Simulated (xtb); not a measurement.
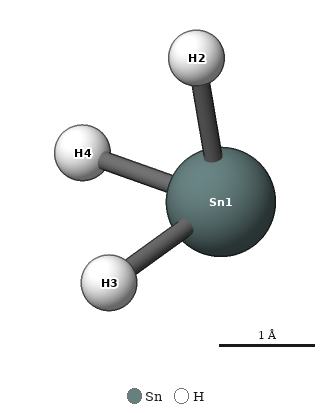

Figure 1. The structure as given in the input (ball-and-stick view, seen at a tilt; atoms are numbered from 1 in the order of the input). Sticks mark near contacts. Bond lengths as drawn: H–Sn 1.84 Å.

Energy and gradient calculation, with input and output: SnH3 (charge −1)

System: SnH3, charge −1.
Method: GFN1-xTB, GBSA solvent dmso (xtb 6.7.1).

The geometry was optimised with GFN1-xTB.

Input file (geom.xyz)
```
4

Sn    -0.006010     0.006291     0.831385
H      1.469251    -0.030990    -0.266304
H     -0.706193     1.282521    -0.291866
H     -0.757038    -1.257821    -0.273214
```

File xtb.inp
```
$gbsa
   gbsagrid=tight
$end
```

Machine: 1 thread of Intel Xeon @ 2.70GHz, 189 GiB of memory available, shared host.

Launch command:
```bash
xtb geom.xyz --gbsa dmso --grad -c -1 --input xtb.inp --gfn 1 > out.txt 2> xtb.err
```

The program's output
```
* xtb version 6.7.1
   ID    Z sym.   atoms
    1   50 Sn     1
    2    1 H      2-4

           -------------------------------------------------
          |                Calculation Setup                |
           -------------------------------------------------

          program call               : xtb geom.xyz --gbsa dmso --grad -c -1 --input xtb.inp --gfn 1
          coordinate file            : geom.xyz
          omp threads                :                     1

           -------------------------------------------------
          |                 G F N 1 - x T B                 |
           -------------------------------------------------

      * Hamiltonian:
        H0-scaling (s, p, d)           1.850000    2.250000    2.000000
        zeta-weighting                 0.000000
      * Dispersion:
        s8                             2.400000
        a1                             0.630000
        a2                             5.000000
        s9                             0.000000
      * Repulsion:
        kExp                           1.500000
        rExp                           1.000000
      * Coulomb:
        alpha                          2.000000
        third order                    atomic
        anisotropic                    false
      * Halogen bond correction:
        rad-scale                      1.300000
        damping                        0.440000

      * Solvation model:               GBSA
        Solvent                        dmso
        Parameter file                 internal GFN1-xTB/GBSA
        Dielectric constant                4.7200E+01
        Reference state                gsolv [1 M gas/solution]
        Free energy shift                  4.2202E-03 Eh       2.6482E+00 kcal/mol
        Temperature                        2.9815E+02 K
        Density                            1.1000E+00 kg/L
        Solvent mass                       7.8130E+01 g/mol
        Interaction kernel             Still
        Born radius scaling (c1)           1.4775E+00
        Born radii integrator          GBOBC
        Born offset                        1.6583E-02 a0       3.1337E-02 AA
        H-bond correction              true
        Ion screening                  false
        Surface tension                    1.0000E-05 Eh       1.5569E+01 dyn/cm
        Grid points                               974 per atom

          ...................................................
          :                      SETUP                      :
          :.................................................:
          :  # basis functions                  16          :
          :  # atomic orbitals                  15          :
          :  # shells                            9          :
          :  # electrons                         8          :
          :  # halogen bonds                     0          :
          :  max. iterations                   250          :
          :  Hamiltonian                  GFN1-xTB          :
          :  restarted?                      false          :
          :  GBSA solvation                   true          :
          :  PC potential                    false          :
          :  electronic temp.          300.0000000     K    :
          :  accuracy                    1.0000000          :
          :  -> integral cutoff          0.2500000E+02      :
          :  -> integral neglect         0.1000000E-07      :
          :  -> SCF convergence          0.1000000E-05 Eh   :
          :  -> wf. convergence          0.2000000E-04 e    :
          :  Broyden damping             0.4000000          :
          :  net charge                         -1          :
          :  unpaired electrons                  0          :
          ...................................................

 iter      E             dE          RMSdq      gap      omega  full diag
   1     -4.3835335 -0.438353E+01  0.339E+00    7.30       0.0  T
   2     -4.4072934 -0.237599E-01  0.997E-01    6.77       1.0  T
   3     -4.4077631 -0.469780E-03  0.668E-01    6.69       1.0  T
   4     -4.4077714 -0.823113E-05  0.105E-02    6.67       4.8  T
   5     -4.4077717 -0.280555E-06  0.371E-03    6.68      13.5  T
   6     -4.4077717 -0.167345E-07  0.106E-04    6.68     470.5  T
   7     -4.4077717 -0.203988E-10  0.226E-06    6.68   22080.8  T

   *** convergence criteria satisfied after 7 iterations ***

         #    Occupation            Energy/Eh            Energy/eV
      -------------------------------------------------------------
         1        2.0000           -0.8031697             -21.8554
         2        2.0000           -0.3821563             -10.3990
         3        2.0000           -0.3821417             -10.3986
         4        2.0000           -0.3459916              -9.4149 (HOMO)
         5                         -0.1006287              -2.7382 (LUMO)
         6                         -0.1006196              -2.7380
         7                         -0.0004351              -0.0118
         8                         -0.0004281              -0.0117
         9                          0.0191530               0.5212
       ...                                ...                  ...
        15                          0.7879770              21.4419
      -------------------------------------------------------------
                  HL-Gap            0.2453630 Eh            6.6767 eV
             Fermi-level           -0.2233101 Eh           -6.0766 eV

 SCC (total)                   0 d,  0 h,  0 min,  0.003 sec
 SCC setup                      ...        0 min,  0.000 sec (  8.354%)
 Dispersion                     ...        0 min,  0.000 sec (  0.740%)
 classical contributions        ...        0 min,  0.000 sec (  0.386%)
 integral evaluation            ...        0 min,  0.001 sec ( 24.448%)
 iterations                     ...        0 min,  0.001 sec ( 33.029%)
 molecular gradient             ...        0 min,  0.001 sec ( 29.473%)
 printout                       ...        0 min,  0.000 sec (  3.178%)

         :::::::::::::::::::::::::::::::::::::::::::::::::::::
         ::                     SUMMARY                     ::
         :::::::::::::::::::::::::::::::::::::::::::::::::::::
         :: total energy              -4.405008622871 Eh    ::
         :: total w/o Gsasa/hb        -4.403721957800 Eh    ::
         :: gradient norm              0.010133017883 Eh/a0 ::
         :: HOMO-LUMO gap              6.676666867337 eV    ::
         ::.................................................::
         :: SCC energy                -4.407771670294 Eh    ::
         :: -> electrostatic           0.133200002498 Eh    ::
         :: -> Gsolv                  -0.098605792955 Eh    ::
         ::    -> Gelec               -0.097319127884 Eh    ::
         ::    -> Gsasa               -0.004672099507 Eh    ::
         ::    -> Ghb                 -0.000834752826 Eh    ::
         ::    -> Gshift               0.004220187262 Eh    ::
         :: repulsion energy           0.003318373646 Eh    ::
         :: dispersion energy         -0.000555326223 Eh    ::
         :: halogen bond corr.         0.000000000000 Eh    ::
         :: add. restraining           0.000000000000 Eh    ::
         :: total charge              -1.000000000000 e     ::
         :::::::::::::::::::::::::::::::::::::::::::::::::::::

           -------------------------------------------------
          |                Property Printout                |
           -------------------------------------------------

    * Orbital Energies and Occupations

         #    Occupation            Energy/Eh            Energy/eV
      -------------------------------------------------------------
         1        2.0000           -0.8031697             -21.8554
         2        2.0000           -0.3821563             -10.3990
         3        2.0000           -0.3821417             -10.3986
         4        2.0000           -0.3459916              -9.4149 (HOMO)
         5                         -0.1006287              -2.7382 (LUMO)
         6                         -0.1006196              -2.7380
         7                         -0.0004351              -0.0118
         8                         -0.0004281              -0.0117
         9                          0.0191530               0.5212
        10                          0.0231235               0.6292
        11                          0.0231235               0.6292
        12                          0.0250362               0.6813
        13                          0.2151219               5.8538
        14                          0.7877350              21.4354
        15                          0.7879770              21.4419
      -------------------------------------------------------------
                  HL-Gap            0.2453630 Eh            6.6767 eV
             Fermi-level           -0.2233101 Eh           -6.0766 eV

  Mulliken/CM5 charges         n(s)   n(p)   n(d)
     1Sn   -0.22952 -0.32987   1.951  2.195  0.083
     2H    -0.25692 -0.22349   1.257  0.000  0.000
     3H    -0.25669 -0.22322   1.257  0.000  0.000
     4H    -0.25686 -0.22342   1.257  0.000  0.000

Wiberg/Mayer (AO) data.
largest (>0.10) Wiberg bond orders for each atom

 ---------------------------------------------------------------------------
     #   Z sym  total        # sym  WBO       # sym  WBO       # sym  WBO
 ---------------------------------------------------------------------------
     1  50 Sn   2.777 --     3 H    0.926     4 H    0.926     2 H    0.926
     2   1 H    0.936 --     1 Sn   0.926
     3   1 H    0.936 --     1 Sn   0.926
     4   1 H    0.936 --     1 Sn   0.926
 ---------------------------------------------------------------------------

Topologies differ in total number of bonds
Writing topology from bond orders to xtbtopo.mol

 dipole moment from electron density (au)
     X       Y       Z
  -0.0043   0.0046   0.5361  total (Debye):    1.363

           -------------------------------------------------
          | TOTAL ENERGY               -4.405008622871 Eh   |
          | GRADIENT NORM               0.010133017883 Eh/α |
          | HOMO-LUMO GAP               6.676666867337 eV   |
           -------------------------------------------------

------------------------------------------------------------------------
------------------------------------------------------------------------
 total:
 *  cpu-time:     0 d,  0 h,  0 min,  0.013 sec
 * ratio c/w:     1.000 speedup
 SCF:
 *  cpu-time:     0 d,  0 h,  0 min,  0.004 sec
 * ratio c/w:     0.999 speedup
```

Standard error
```
normal termination of xtb
```

Results in brief

| quantity | value |
| --- | --- |
| outcome | converged |
| electrons treated | 8 |
| total energy | −4.405009 hartree |
| dispersion energy | −0.000555 hartree |
| solvation energy | −0.098606 hartree |
| basis functions | 16 |
| largest force | 0.428 eV/Å |
| HOMO | −9.41 eV |
| LUMO | −2.74 eV |
| peak memory | 0.072 GiB |

Notes

Settings chosen away from the usual ones: method = gfn1-xtb; task = gradient; x = {"surface_grid": "tight"}; geo = {"prev": "A"}; sm = GBSA; solvent = dmso.
